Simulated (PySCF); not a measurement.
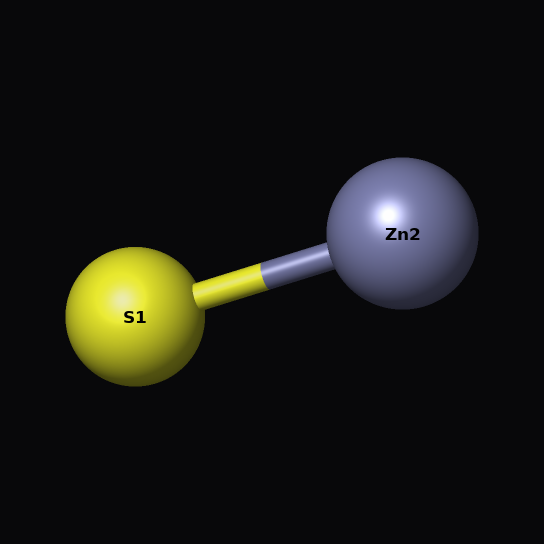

The computed structure is the end point of a GFN2-xTB optimisation. No frequency run is at hand to confirm it as a minimum. Level of theory: delta-SCF UKS SCAN, pcX-2 on the ionised atom, pcseg-1 elsewhere, spin-free X2C (PySCF 2.14.0).

Give the core-electron binding energies (to vacuum; p and d levels without spin–orbit splitting) of S1 1s, S1 2p.

```tsv
atom	level	binding energy (eV)
S1	1s	2475.5
S1	2p	167.9
```

The geometry is semi-empirical. Around Zn such bond lengths and angles can be off by a tenth of an ångström or more and by several degrees, and values that hang on the shape move with them.

Run time: the PySCF run behind this (2 atoms in its input) took 2 s on one thread (processor not recorded).
